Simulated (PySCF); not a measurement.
**C$_{5}$H$_{13}$O$_{2}$ (charge +1): spin–spin coupling calculation**

The run: spin–spin coupling calculation of C$_{5}$H$_{13}$O$_{2}$, charge +1, SMILES COCCC[OH+]C. Method and program: B3LYP/6-31G* H:pcJ-1 indirect spin-spin coupling, non-relativistic, gas phase (PySCF 2.14.0).

The geometry comes from this level: GFN2-xTB, coordinate held.

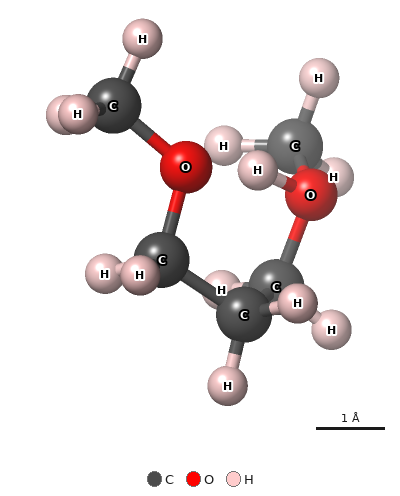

The input geometry (ball-and-stick view, seen at a tilt). Bond lengths as drawn: C–C 1.52 to 1.53 Å, C–H 1.09 to 1.10 Å, C–O 1.42 to 1.47 Å and H–O 1.08 Å.

Summary

```tsv
quantity	value
outcome	converged
total energy	−348.535146 hartree
HOMO	−12.47 eV
LUMO	−3.58 eV
hardware	1 CPU thread, shared host
wall time	47 s
peak memory	1 GiB
```

Input
```
{"job": {"kind": "j", "xc": "B3LYP", "basis": {"default": "6-31G*", "H": "pcJ-1"}, "nuclei": ["H"], "every": 2, "pop": false}, "charge": 1, "multiplicity": 1}
C     -2.065809     0.863531     0.807486
O     -0.912940     0.035267     0.725020
C     -1.069498    -1.142993    -0.072383
C      0.322553    -1.741106    -0.264738
C      1.255893    -0.709539    -0.882685
O      1.478840     0.356898     0.109721
C      1.651457     1.638571    -0.541253
H     -2.345730     1.250026    -0.176809
H     -2.902685     0.304427     1.227522
H     -1.810345     1.683394     1.474653
H     -1.733343    -1.847444     0.437526
H     -1.520510    -0.879271    -1.038088
H      0.722271    -2.059035     0.699087
H      0.260802    -2.614509    -0.911180
H      0.821279    -0.284142    -1.791037
H      2.231056    -1.141438    -1.119618
H      0.452288     0.408669     0.426920
H      2.567395     1.618325    -1.131852
H      0.806329     1.890606    -1.180816
H      1.759687     2.386528     0.243946
```

The first line tells a small driver script what to run in PySCF; the rest is the geometry in Å.

Run as:
```bash
OMP_NUM_THREADS=1 python <driver script> task.json out
```

The program's output
```
coarse grid: 15664 points
cycle   1  E = -348.5384091042  dE =  9.095e-01  |g| = 5.330e-01  |ddm| = 3.433e+00
cycle   2  E = -348.5059606934  dE =  3.245e-02  |g| = 6.812e-01  |ddm| = 8.821e-01
cycle   3  E = -348.5903838556  dE = -8.442e-02  |g| = 1.122e-01  |ddm| = 5.699e-01
cycle   4  E = -348.5927377950  dE = -2.354e-03  |g| = 2.807e-02  |ddm| = 9.871e-02
cycle   5  E = -348.5928841002  dE = -1.463e-04  |g| = 1.111e-02  |ddm| = 2.491e-02
cycle   6  E = -348.5929058523  dE = -2.175e-05  |g| = 3.580e-03  |ddm| = 8.878e-03
cycle   7  E = -348.5929082716  dE = -2.419e-06  |g| = 6.649e-04  |ddm| = 2.664e-03
final grid: 148296 points
cycle   8  E = -348.5351265185  dE = -6.507e-05  |g| = 9.003e-03  |ddm| = 2.903e-02
cycle   9  E = -348.5351159000  dE =  1.062e-05  |g| = 1.170e-02  |ddm| = 1.427e-02
cycle  10  E = -348.5351452148  dE = -2.931e-05  |g| = 1.570e-03  |ddm| = 7.949e-03
cycle  11  E = -348.5351456987  dE = -4.839e-07  |g| = 2.067e-04  |ddm| = 1.224e-03
cycle  12  E = -348.5351457053  dE = -6.621e-09  |g| = 1.036e-04  |ddm| = 1.984e-04
cycle  13  E = -348.5351457072  dE = -1.838e-09  |g| = 2.997e-05  |ddm| = 9.182e-05
cycle  14  E = -348.5351457073  dE = -1.693e-10  |g| = 4.449e-06  |ddm| = 2.496e-05
```

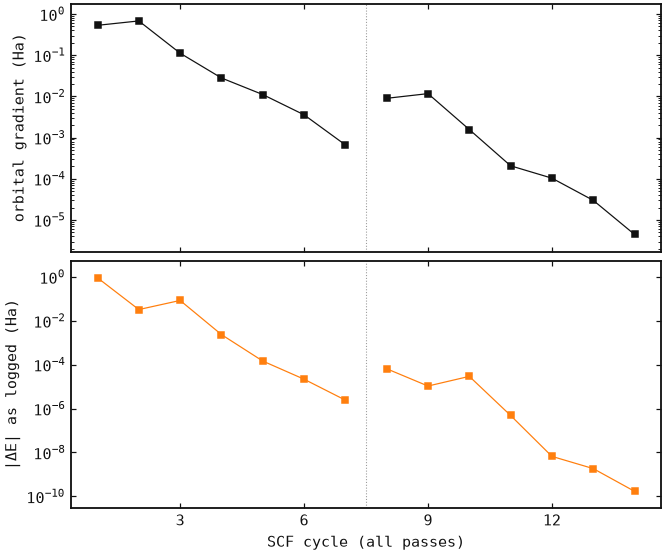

Convergence of the self-consistent field: orbital gradient and size of the energy change against the SCF cycle. The dotted line marks the change from a coarse to the final integration grid. The first 7 cycles use a coarse grid, the final grid takes over at cycle 8, and the field converges after 14 cycles in all.

```
converged SCF energy = -348.5351457073

Indirect spin-spin couplings (Hz)
  i      j    bonds     total        FC       PSO       DSO        SD
  7 H    8 H    2    -10.633   -10.031     1.946    -2.548         -
  7 H    9 H    2    -12.195   -11.533     1.994    -2.655         -
  7 H   10 H    4      0.250     0.569     0.712    -1.031         -
  7 H   11 H    4      0.617     0.115    -1.147     1.649         -
  7 H   12 H    5     -0.288     0.133     0.967    -1.388         -
  7 H   13 H    5     -0.463    -0.168     0.696    -0.991         -
  7 H   15 H    6     -0.347    -0.005     0.744    -1.085         -
  7 H   17 H    8     -0.215     0.003     0.464    -0.682         -
  7 H   18 H    8      0.379     0.026    -0.909     1.261         -
  8 H    9 H    2    -14.867   -14.215     1.991    -2.643         -
  8 H   10 H    4      0.540     0.184    -0.813     1.170         -
  8 H   11 H    4      0.504     0.574     0.179    -0.249         -
  8 H   12 H    5     -0.253    -0.003     0.568    -0.818         -
  8 H   13 H    5     -0.445    -0.141     0.745    -1.048         -
  8 H   14 H    6     -0.290    -0.006     0.651    -0.935         -
  8 H   15 H    6     -0.437    -0.039     0.921    -1.320         -
  8 H   16 H    7      2.893     3.264     1.026    -1.397         -
  8 H   17 H    8     -0.190     0.174     0.831    -1.195         -
  8 H   18 H    8     -0.176     0.068     0.519    -0.763         -
  8 H   19 H    8     -0.261     0.007     0.588    -0.855         -
  9 H   10 H    4     -1.030    -0.469     1.187    -1.748         -
  9 H   11 H    4     -0.948    -0.362     1.218    -1.804         -
  9 H   12 H    5     -0.372    -0.079     0.676    -0.970         -
  9 H   13 H    5     -0.258     0.180     1.039    -1.478         -
  9 H   14 H    6     -0.225     0.012     0.502    -0.739         -
  9 H   15 H    6     -0.373     0.000     0.850    -1.224         -
  9 H   16 H    7      0.717     0.459    -0.799     1.057         -
  9 H   17 H    8     -0.208     0.052     0.562    -0.822         -
  9 H   19 H    8      0.180     0.007    -0.447     0.621         -
 10 H   11 H    2    -10.931   -10.579     1.568    -1.920         -
 10 H   12 H    3      4.811     4.793     0.095    -0.078         -
 10 H   13 H    3      1.582     1.659     0.304    -0.380         -
 10 H   14 H    4     -0.586    -0.105     1.022    -1.503         -
 10 H   15 H    4      1.688     2.180     1.239    -1.731         -
 10 H   16 H    5      0.295     0.744     0.869    -1.318         -
 10 H   17 H    6     -0.441    -0.030     0.950    -1.360         -
 10 H   18 H    6     -0.341    -0.007     0.734    -1.067         -
 10 H   19 H    6     -0.331     0.042     0.856    -1.228         -
 11 H   12 H    3     12.108    13.002     1.773    -2.668         -
 11 H   13 H    3      2.625     2.603     0.164    -0.142         -
 11 H   14 H    4      0.225    -0.319    -1.275     1.820         -
 11 H   15 H    4     -0.742    -0.299     0.926    -1.369         -
 11 H   17 H    6     -0.238    -0.003     0.536    -0.770         -
 11 H   18 H    6      0.229     0.035    -0.538     0.732         -
 11 H   19 H    6     -0.268     0.015     0.619    -0.902         -
 12 H   13 H    2    -18.110   -17.758     1.771    -2.123         -
 12 H   14 H    3     11.600    12.508     1.779    -2.687         -
 12 H   15 H    3      2.988     3.075     0.304    -0.391         -
 12 H   17 H    5     -0.311     0.030     0.818    -1.158         -
 12 H   18 H    5     -0.297     0.096     0.910    -1.303         -
 12 H   19 H    5     -0.427    -0.123     0.729    -1.033         -
 13 H   14 H    3      0.834     0.913     0.344    -0.423         -
 13 H   15 H    3      3.371     3.365     0.162    -0.155         -
 13 H   16 H    4     -1.181    -0.682     1.034    -1.533         -
 13 H   17 H    5     -0.422    -0.116     0.764    -1.070         -
 13 H   18 H    5     -0.434    -0.143     0.691    -0.982         -
 14 H   15 H    2    -12.002   -11.590     1.592    -2.004         -
 14 H   16 H    3     -0.045    -0.058    -0.298     0.310         -
 14 H   17 H    4      0.360     0.213    -0.280     0.427         -
 14 H   18 H    4      0.221    -0.484    -1.525     2.230         -
 14 H   19 H    4     -0.488     0.068     1.192    -1.748         -
 15 H   16 H    3      3.103     4.002     1.978    -2.876         -
 15 H   17 H    4      0.158    -0.014    -0.414     0.587         -
 15 H   18 H    4     -0.465    -0.046     0.925    -1.344         -
 15 H   19 H    4     -1.028    -0.468     1.237    -1.797         -
 16 H   17 H    3      7.284     8.189     2.131    -3.035         -
 16 H   18 H    3      2.523     2.100    -1.002     1.425         -
 16 H   19 H    3      0.888     0.901    -0.111     0.098         -
 17 H   18 H    2    -12.197   -11.564     1.919    -2.552         -
 17 H   19 H    2    -16.289   -15.653     1.975    -2.611         -
 18 H   19 H    2    -12.238   -11.593     1.942    -2.587         -
```

Hardware used: one thread of Intel Xeon Platinum 8581C. The machine was shared with other jobs.
